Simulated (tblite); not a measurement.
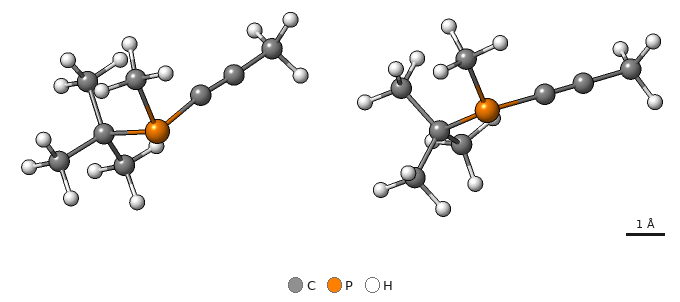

Two geometries of C8H15P, drawn at one scale. One is the start of a relaxation, the other its converged end. The picture is a ball-and-stick view, seen from a free direction.

All numbers below come from GFN2-xTB geometry optimisation, gas phase (tblite 0.8.0). 

Question: Which geometry has the lower energy?

Answer: The left one is the relaxed one. Over 143 geometry steps the energy falls by 29.5 kcal/mol. An H atom moves most after the best rigid fit: 1.24 Å. By element the largest moves are H 1.24 Å, C 0.76 Å, P 0.62 Å. Among the contacts that change: C–P 1.832 → 1.901 Å, C–P 1.812 → 1.766 Å, C–H 1.125 → 1.089 Å, C–C 1.473 → 1.446 Å. Bond angles that change, for instance: C–P–C 112.5° → 97.2°, C–P–C 114.7° → 101.9°, C–P–C 108.3° → 97.7°. Among other motions, groups turn about C–P by about 35°, C–C by about 25°, C–C by about 25°. Cost: 2.2 s on 1 thread of Arm Neoverse N1, on a shared host.
